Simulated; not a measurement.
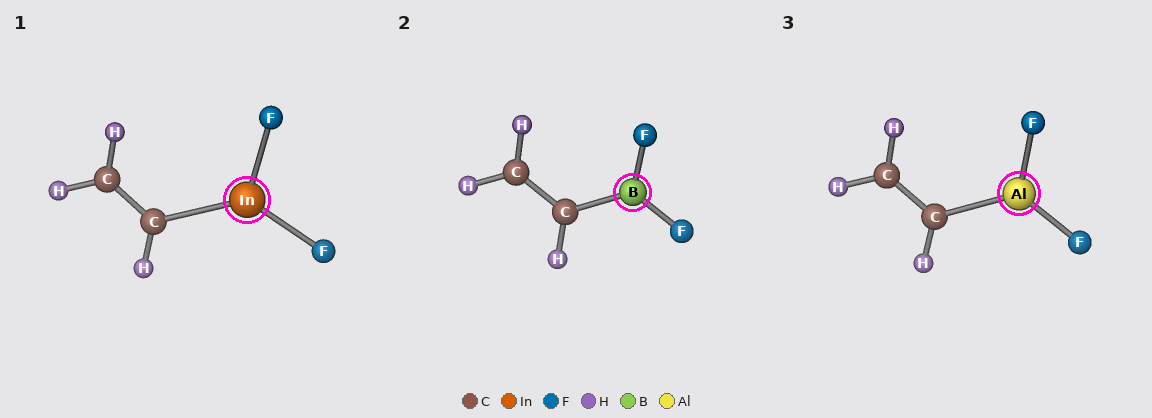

3 molecules with one skeleton, seen from the same side and at one scale; the atom that differs is circled. Charge 0, singlet. Computed geometries: PBE0-D4/def2-TZVP optimisations, one conformation each. Properties computed with an electronic-structure code. Elements past Kr carry core potentials.

One atom differs, called X below: In in panel 1, B in panel 2, Al in panel 3. Their formulas are C2H3F2In (`C=[CH][In]([F])[F]`), C2H3BF2 (`C=CB(F)F`), C2H3AlF2 (`C=[CH][Al]([F])[F]`).

Rank them by the angle F–X–F, lowest first (PBE0-D4/def2-TZVP).

1 (In), 2 (B), 3 (Al).

Rank them by the dipole moment, lowest first (ωB97M-V/def2-TZVPP).

2 (B), 3 (Al), 1 (In).

Give the values. With PBE0-D4/def2-TZVP: length of X–C (Å), mean length of X–F (Å), angle F–X–F (°). With ωB97M-V/def2-QZVPP: HOMO energy (Kohn–Sham orbital) (eV), HOMO–LUMO gap (eV). With ωB97M-V/def2-TZVPP: dipole moment (D).

```csv
quantity,1 (In),2 (B),3 (Al)
length of X–C (Å),2.099,1.543,1.916
mean length of X–F (Å),1.941,1.323,1.642
angle F–X–F (°),107.8,116.5,117.5
HOMO energy (Kohn–Sham orbital) (eV),−11.30,−10.90,−10.84
HOMO–LUMO gap (eV),11.14,11.47,11.27
dipole moment (D),4.62,1.99,2.32
```

Wall time of the runs with 8 atoms in the input: wB97M-V/def2-TZVPP single point (3 runs), 5.5 to 10 s each; wB97M-V/def2-QZVPP single point (3 runs), 8.5 to 17 s each; PBE0-D4/def2-TZVP relaxation (3 runs), 19 to 25 s each. They ran on 2 to 4 threads (processor not recorded). The times give a sense of scale, and aren't a controlled comparison. The program was a development build.
